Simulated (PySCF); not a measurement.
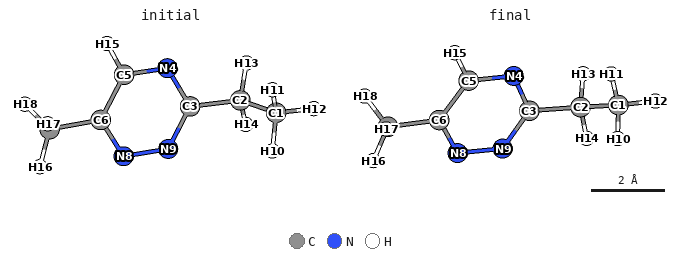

The structure of C6H9N3 before (left) and after (right) a relaxation, at one scale.

Style: ball-and-stick. Shown at a tilt.

The start comes from GFN2-xTB. Its atoms were then displaced at random by about 0.01 Å.

Level of theory: PBE0-D3(BJ)/def2-SVP geometry optimisation, gas phase (PySCF 2.14.0, density-fitted response routines). 

Describe what moved and what it gained.

Answer. The largest move after the best rigid fit is that of an H atom, 0.53 Å. Largest moves by element: H 0.53 Å, N 0.36 Å, C 0.30 Å. Some distances before and after: C–N 1.276 → 1.315 Å, C–H 1.073 → 1.101 Å, C–N 1.366 → 1.342 Å, C–C 1.503 → 1.523 Å. Among the angles between lasting bonds that change: N–C–N 120.8° → 124.4°, C–C–C 109.4° → 112.8°, C–N–N 122.0° → 119.4°. Among other motions, torsion angles change about C–C by about 30°. After 12 geometry steps the energy has fallen by 4.04 kcal/mol.

The PBE0-D3(BJ)/def2-SVP geometry optimisation behind this (18 atoms in its input) took 5.3 min of wall time on one thread of Arm Neoverse N1, with a peak memory of 0.76 GiB. The host was shared with other jobs, which can slow a run.
